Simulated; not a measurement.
# Single-point calculation, with input and output: C$_{2}$H$_{6}$BFSi

- system: C$_{2}$H$_{6}$BFSi
- method: RKS wPBEh/aug-pcseg-2

The geometry comes from this level: PBE0-D4/def2-TZVP.

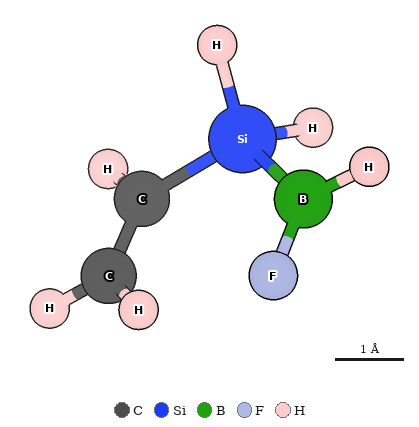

Fig. 1: The input geometry (ball-and-stick view, seen at a tilt).

## Input
```yaml
crystal:
  periodic: [false, false, false]
  atoms:
    - {symbol: C, position_ang: [-0.578040, 1.678133, -0.554521]}
    - {symbol: C, position_ang: [-0.767035, 0.436364, -0.994268]}
    - {symbol: Si, position_ang: [-0.026099, -1.081156, -0.207634]}
    - {symbol: B, position_ang: [1.124704, -0.757959, 1.438960]}
    - {symbol: F, position_ang: [1.349432, 0.453805, 1.922811]}
    - {symbol: H, position_ang: [-1.031035, 2.534718, -1.046508]}
    - {symbol: H, position_ang: [0.035138, 1.896754, 0.314026]}
    - {symbol: H, position_ang: [-1.397013, 0.298837, -1.872654]}
    - {symbol: H, position_ang: [0.814946, -1.816697, -1.199895]}
    - {symbol: H, position_ang: [-1.106486, -2.035775, 0.184758]}
    - {symbol: H, position_ang: [1.646989, -1.664123, 2.035624]}
basis:
  gaussian: {orbitals: aug-pcseg-2}
hamiltonian: {xc: {name: wPBEh}}
scf: {lower_state_search: off}
kpoints: {mp_grid: {grid: [2, 2, 2]}}
```

Launched with:
```bash
dft run in.yaml --threads 4 --pin off --events-out ev --progress --plain --max-ram 10444MiB
```

## Log
```
Error: invalid value for `basis.gaussian`: such a run doesn't read kpoints; remove what it names
```

## What the run reported

```json
{"quantity": "outcome", "value": "refused by the program"}
{"quantity": "hardware", "value": "4 threads of Arm Neoverse V1, 23 GiB of memory available, shared host"}
```

## Diagnosis

This input holds a deliberate fault: key. The program refused the input: “invalid value for `basis.gaussian`: such a run doesn't read kpoints; remove what it names”

The run behind this (11 atoms in its input) lasted 0.05 s of wall time on 4 threads of Arm Neoverse V1. The machine was shared, so the time is rough. The program was a development build.
